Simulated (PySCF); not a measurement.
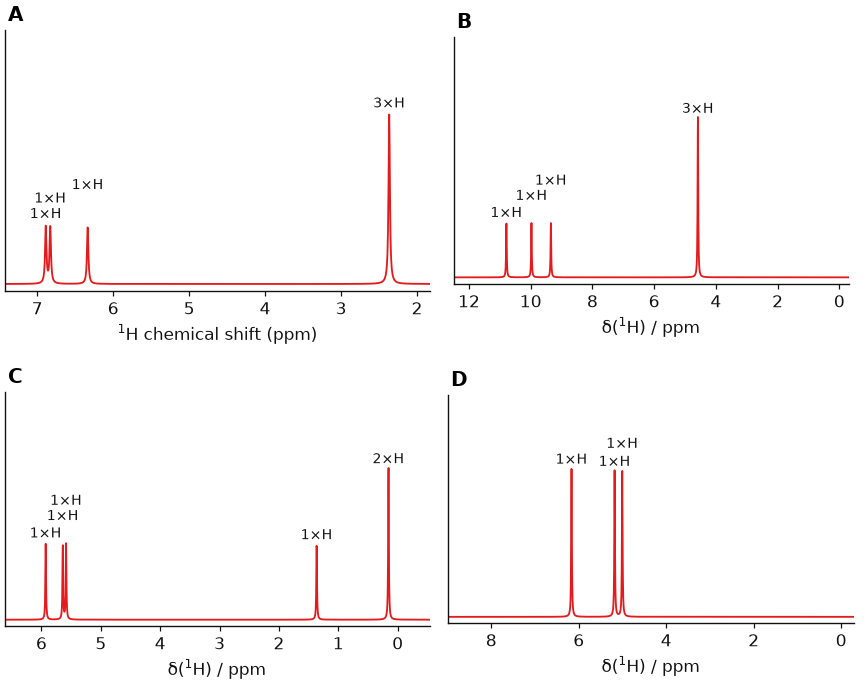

GIAO shifts, PBE0/pcSseg-1, PySCF, at a GFN2-xTB geometry (no frequency check), against TMS for ¹H computed at the same level. Gas phase, fully decoupled, line heights follow the number of nuclei, widths are arbitrary (no quadrupolar broadening); values of one conformer, averaged over methyl-type rotors and exact or near symmetry. Protons on N, O or S are those of the isolated molecule, without hydrogen bonds to neighbours or exchange.

Question: Pair each panel with its molecule.
1. Si₂N₂H₆S, SMILES S[SiH]1N[SiH2]N1
2. C₆H₃Cl₂F, SMILES C=C1C(F)=C(Cl)/C1=C\Cl
3. C₄H₆NPSi, SMILES [SiH3]c1cncpc1
4. C₅H₆Se₂, SMILES CC1=C[Se]C=C[Se]1

Answer: A: 4 (6.89 (1 H), 6.83 (1 H), 6.34 (1 H), 2.37 (3 H) ppm)
B: 3 (10.79 (1 H), 9.98 (1 H), 9.35 (1 H), 4.58 (3 H) ppm)
C: 1 (5.93 (1 H), 5.64 (1 H), 5.59 (1 H), 1.36 (1 H), 0.15 (2 H) ppm)
D: 2 (6.17 (1 H), 5.18 (1 H), 5.01 (1 H) ppm)

Caveats, for all or some of the runs: relativity, spin-orbit coupling included, is left out, which matters for Se nuclei and their neighbours; the tight-binding geometry is rougher than a DFT one and adds to the error.

Time and hardware: 4 timed runs behind this (PBE0/pcSseg-1 NMR shielding; inputs of 11 to 13 atoms) took 9.6 to 52 s of wall time each, on one thread of various AMD EPYC, Arm Neoverse and Intel Xeon processors. The hosts were shared, so the times are rough.
